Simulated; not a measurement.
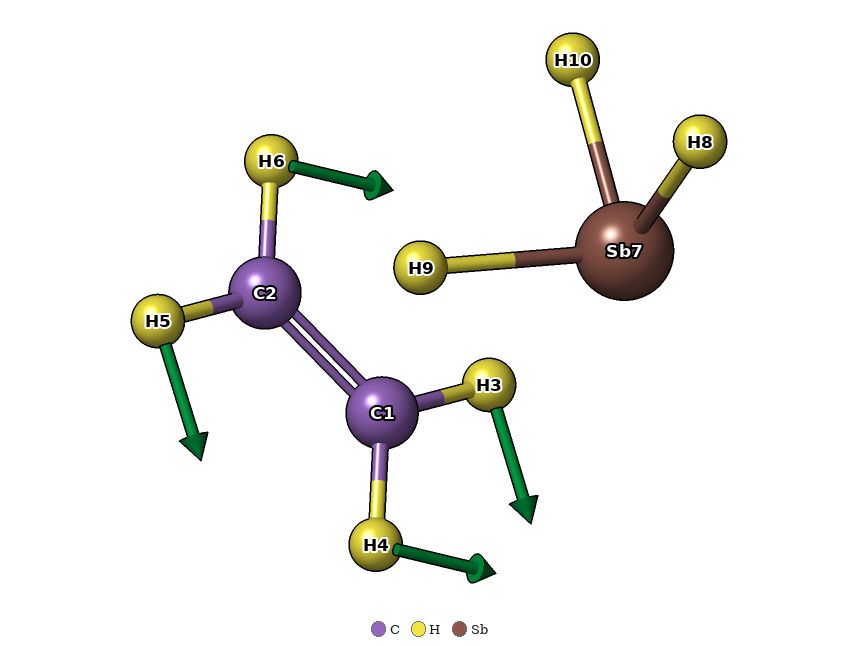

The arrows show one normal mode. Harmonic vibrations computed with RKS PBE0-D4/def2-TZVP, core potentials on Sb at a stationary point of the same level.

Q: Describe the motion.

A: Mostly H–C–H bending.

Q: At what wavenumber does it lie?

A: 1467 cm⁻¹; it is mode 16 of 24 counted from the lowest.

Run time: a run of the PBE0-D4/def2-TZVP vibrational analysis behind this (10 atoms in its input) took 75 s of wall time on 4 threads of Arm Neoverse V1. The host was shared, so the time is rough. The program was a development build.
